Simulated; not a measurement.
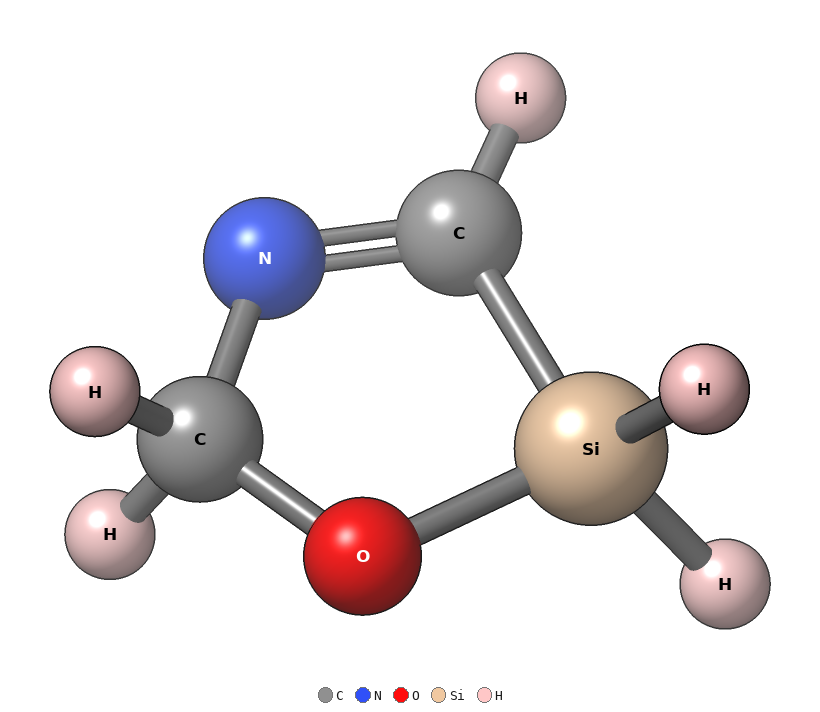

Orthographic view. Atoms fade into the background with distance from the viewer. The computed structure is the end point of a PBE-D4/def2-SVP optimisation. No frequency run is at hand to confirm it as a minimum.

### Write the InChI string.

InChI=1S/C2H5NOSi/c1-3-2-5-4-1/h2H,1,5H2

Run time: the calculation behind this (10 atoms in its input) needed 7 s on 4 threads of Arm Neoverse V2. The host was shared, and the program was a development build.
